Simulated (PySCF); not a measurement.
C$_{2}$H$_{6}$AlO, charge −1, SMILES `C1[CH2][AlH2-][O]1`.

Level of theory: M06-2X/6-311+G** (PySCF), at a geometry from GFN2-xTB. No frequency check shows the geometry to be a minimum.

Coordinates in Å:

```
C1      -1.2070   -0.3569   -0.0005
C2      -0.7549    1.1125    0.0003
Al3      1.0902    0.1711   -0.0001
O4      -0.0446   -1.1749    0.0003
H5      -1.8107   -0.6148    0.8847
H6      -1.8107   -0.6146   -0.8849
H7      -1.1697    1.6298    0.8774
H8      -1.1697    1.6300   -0.8770
H9       1.9585    0.3059   -1.3366
H10      1.9585    0.3056    1.3367
```

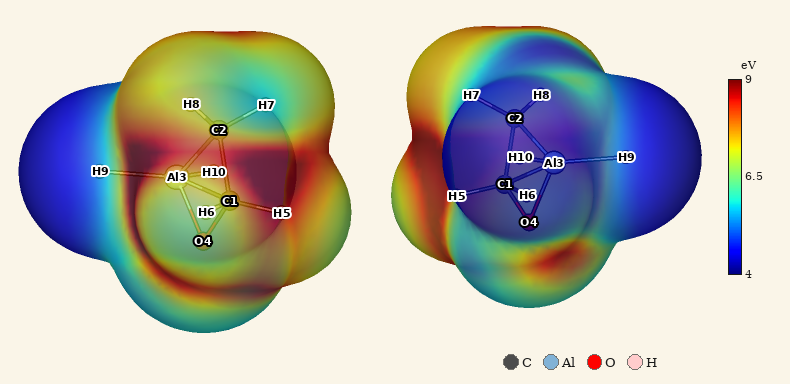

Average local ionisation energy on the surface of electron density 0.001 a.u. (back view left, front view right).

Where are the most loosely bound electrons on this surface?

Answer. The lowest value is 4.3 eV, 1.7 Å from H10, and at like points elsewhere. Further minima include 4.6 eV, off the C2–Al3 bond (2.3 to 2.4 Å from its atoms); 5.5 eV, 1.9 Å from O4; 5.8 eV, near H8 (1.85 Å) and H7 (1.98 Å), over C2 (2.2 Å). For comparison, the highest occupied orbital lies at −2.9 eV.

Time and hardware: the PySCF run behind this (10 atoms in its input) needed 31 s of wall time on one thread of Arm Neoverse V1. The host was shared with other jobs.
